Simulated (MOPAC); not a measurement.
# MgO (magnesium oxide): PM6-D3H4

Aim: the vertical ionisation energy of MgO (magnesium oxide) at PM6-D3H4, from 2 runs. 

The results are computed with MOPAC 23.2.5.

2 further runs of the same task are left out: 2 set aside as unsound or not needed.

**1. The molecule**

The species is MgO (2 atoms), meant as a singlet with charge 0. As SMILES, `[O]=[Mg]`. Geometry: optimised at PM6-D3H4.

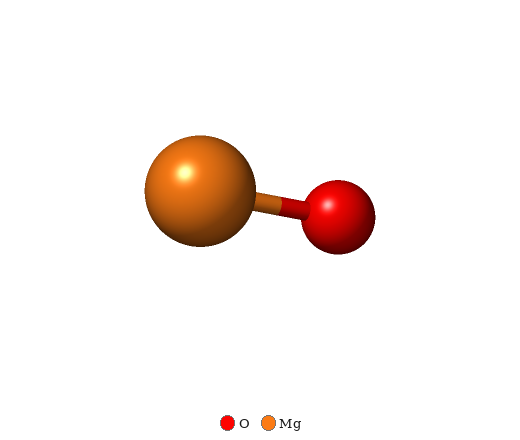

Viewed from a chosen angle; oxygen red, magnesium orange.

**2. Vibrational wavenumbers at PM6-D3H4**

job.mop

```
pm6-d3h4 thermo force threads=1 aux(precision=6)


O -0.007645 1 -0.001762 1 0.013111 1
Mg 0.012850 1 -0.019620 1 1.645183 1
```

Command:

```bash
$ mopac job.mop
```

job.out:

```text
MOPAC v23.2.5
PM6-D3H4 CALCULATION RESULTS
[...]
           Empirical Formula: O Mg  =     2 atoms
      MOLECULAR POINT GROUP   :   C*v
[...]
 DIPOLE           X         Y         Z       TOTAL
 POINT-CHG.     6.077     0.000     0.000     6.077
 HYBRID         1.328     0.000     0.000     1.328
 SUM            7.405     0.000     0.000     7.405
          GRADIENT NORM =   0.01469
[...]
          ZERO POINT ENERGY       1.257 KCAL/MOL
[...]
 FREQUENCY           878.97         O 1 -- Mg2        +100.0% (100.0%)    100.0%
[...]
   TEMP. (K)   PARTITION FUNCTION   H.O.F.    ENTHALPY  HEAT CAPACITY ENTROPY
                                   KCAL/MOL   CAL/MOLE    CAL/K/MOL  CAL/K/MOL
 298.00  VIB.     0.1015D+01                    36.5965     0.5288     0.1515
         ROT.     0.3158D+03                   592.1869     1.9872    13.4241
         INT.     0.3204D+03                   628.7834     2.5160    13.5756
         TRA.     0.2474D+27                  1480.4672     4.9680    37.0071
         TOT.                       47.932    2109.2506     7.4840    50.5827
 200.00  VIB.     0.1002D+01                     4.5170     0.1431     0.0262
         ROT.     0.2120D+03                   397.4409     1.9872    12.6316
[...]
           FORCE CONSTANT IN CARTESIAN COORDINATES (Millidynes/A)
    ATOM   CHEMICAL       X               Y               Z
   NUMBER   SYMBOL  FORCE CONSTANT  FORCE CONSTANT  FORCE CONSTANT
      1       O        4.391861        0.001851        0.001851
      2      Mg        4.391861        0.001852        0.001852
[...]
 * JOB ENDED NORMALLY *
[...]
```

Run time: 0.04 s. Hardware: 1 thread of Arm Neoverse N1, shared host.

**3. The doublet cation: the energy at PM6-D3H4**

mol.mop

```
PM6-D3H4 DOUBLET UHF CHARGE=1 DISP 1SCF THREADS=1 AUX(PRECISION=6)
MgO energy

O     -0.007645 1    -0.001762 1     0.013111 1
Mg     0.012850 1    -0.019620 1     1.645183 1
```

Command:

```bash
$ mopac mol.mop
```

mol.out:

```text
MOPAC v23.2.5
PM6-D3H4 CALCULATION RESULTS
[...]
           Empirical Formula: O Mg  =     2 atoms
      MOLECULAR POINT GROUP   :   C*v
[...]
     SCF FIELD WAS ACHIEVED
[...]
                              SUM =        233.21472 KCAL/MOL = FINAL HEAT OF FORMATION
          TOTAL ENERGY            =       -303.14766 EV
          ELECTRONIC ENERGY       =       -383.24470 EV
          CORE-CORE REPULSION     =         80.09704 EV
          COSMO AREA              =         63.65 SQUARE ANGSTROMS
          COSMO VOLUME            =         45.64 CUBIC ANGSTROMS
          IONIZATION POTENTIAL    =         15.639282 EV
          ALPHA SOMO LUMO (EV)    =        -17.726 -7.817
          BETA  SOMO LUMO (EV)    =        -15.639 -7.549
          NO. OF ALPHA ELECTRONS  =          4
          NO. OF BETA  ELECTRONS  =          3
          MOLECULAR WEIGHT        =         40.3044         POINT GROUP:  C*v
[...]
                             CARTESIAN COORDINATES
   1    O       -0.007645000    -0.001762000     0.013111000
   2   Mg        0.012850000    -0.019620000     1.645183000
           Empirical Formula: O Mg  =     2 atoms
      MOLECULAR POINT GROUP   :   C*v
[...]
              NET ATOMIC CHARGES AND DIPOLE CONTRIBUTIONS
  ATOM NO.   TYPE          CHARGE      No. of ELECS.   s-Pop       p-Pop
    1          O          -0.255612        6.2556     1.87988     4.37573
    2         Mg           1.255612        0.7444     0.53722     0.20717
 DIPOLE           X         Y         Z       TOTAL
 POINT-CHG.     0.064    -0.056     5.116     5.116
 HYBRID         0.020    -0.018     1.623     1.624
 SUM            0.085    -0.074     6.739     6.740
[...]
                    (S**2)  =    0.801904
[...]
 * JOB ENDED NORMALLY *
[...]
```

It took 0.04 s on 1 thread of Arm Neoverse N1, shared host.

**4. Results**

Level: PM6-D3H4.

```
                                          quantity           value
                run 2, PM6-D3H4: heat of formation   47.9 kcal/mol
              run 2, PM6-D3H4: harmonic wavenumber        879 cm⁻¹
                run 2, PM6-D3H4: zero-point energy      5.3 kJ/mol
                      doublet cation: total energy    -11.14047 Eh
        doublet cation: HOMO energy (over α and β)       -15.64 eV
        doublet cation: LUMO energy (over α and β)        -7.82 eV
                 doublet cation: heat of formation  233.2 kcal/mol
                              doublet cation: ⟨S²⟩           0.802
vertical ionisation energy (to the doublet cation)        8.035 eV
```

**Reading.** Removing an electron at fixed nuclei costs 8.03 eV (775 kJ/mol). The one mode (run 2, PM6-D3H4) is real, so the shape is a minimum at this level.
